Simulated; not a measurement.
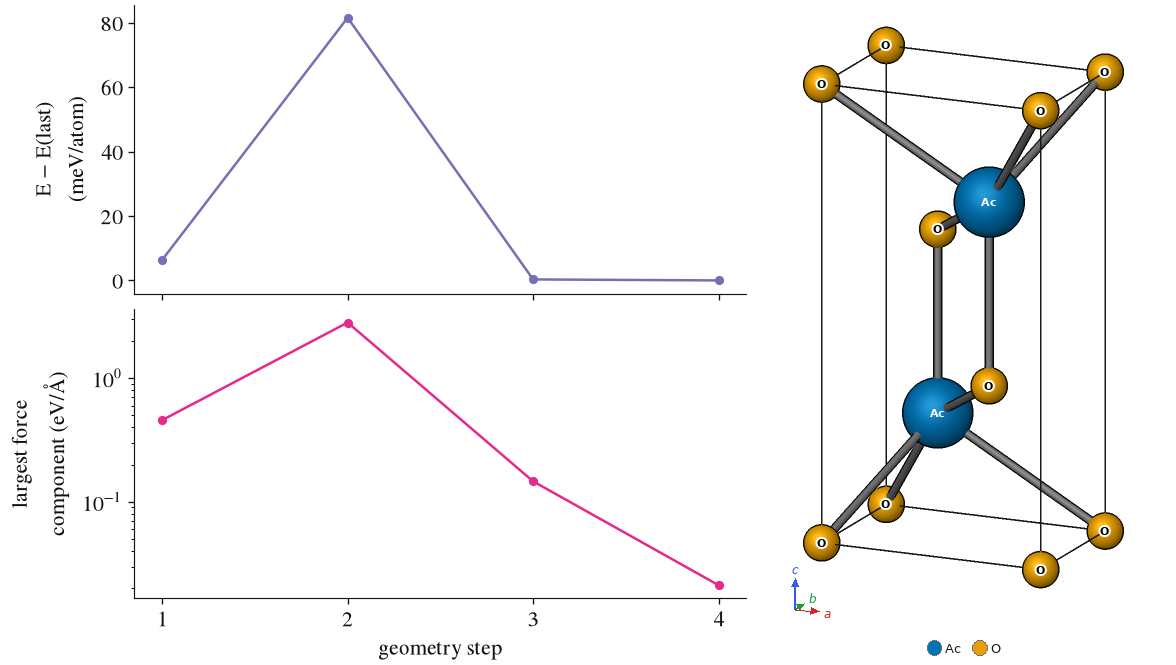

Beside the plot: the structure at the start.

History of a geometry optimisation. The volume is held, while cell shape and atoms may move. A closing SCF on a freshly chosen basis isn't drawn.

```
crystal:
  lattice:
    - [4.1883138095, -1.0e-10, 0.0]
    - [-2.0941569047, 3.6271861581, 0.0]
    - [0.0, 0.0, 6.5260267992]
  atoms:
    - { symbol: Ac, position: [0.3333333333, 0.6666666667, 0.2467] }
    - { symbol: Ac, position: [0.6666666667, 0.3333333333, 0.7533] }
    - { symbol: O, position: [0.0, 0.0, 0.0] }
    - { symbol: O, position: [0.3333333333, 0.6666666667, 0.647] }
    - { symbol: O, position: [0.6666666667, 0.3333333333, 0.353] }
basis:
  ecutwfc: 600
  ecutrho_ratio: 5
kpoints:
  mp_grid: { grid: [6, 6, 4] }
hamiltonian:
  xc: pbesol
scf:
  occupations: { method: gaussian, width: 0.05 }
output:
  forces: true
  stress: true
  eigenvalues: true
relax:
  f_tol: 0.04
  max_steps: 40
  cell: { stress_tol: 0.4, fix: [volume] }
```

Run as:
```bash
dft run input.yaml --threads 8 --pin off --max-ram 12288MiB --backend cpu --events-out ev --progress --plain --runs-dir out
```

Question: How did it end, and what did it gain?

Answer: The optimisation met its thresholds at geometry 4, counting the start as the first. The energy fell by about 6.4 meV/atom from the first step to the last. Step 2 went uphill and was rejected by the line search. The largest force component goes from about 0.46 eV/Å at the start to 0.021 eV/Å at the end, with a peak of 2.8 eV/Å at step 2. The cell changes shape at fixed volume (not drawn): a, b and c change by −1 %, −1 % and +2 %.

Cost: the PBEsol fixed-volume relaxation behind this (5 atoms in its input) took 8 s of wall time on 8 threads of AMD EPYC 7R13 (Zen 3). The host was shared, so the time is rough. The program was a development build.
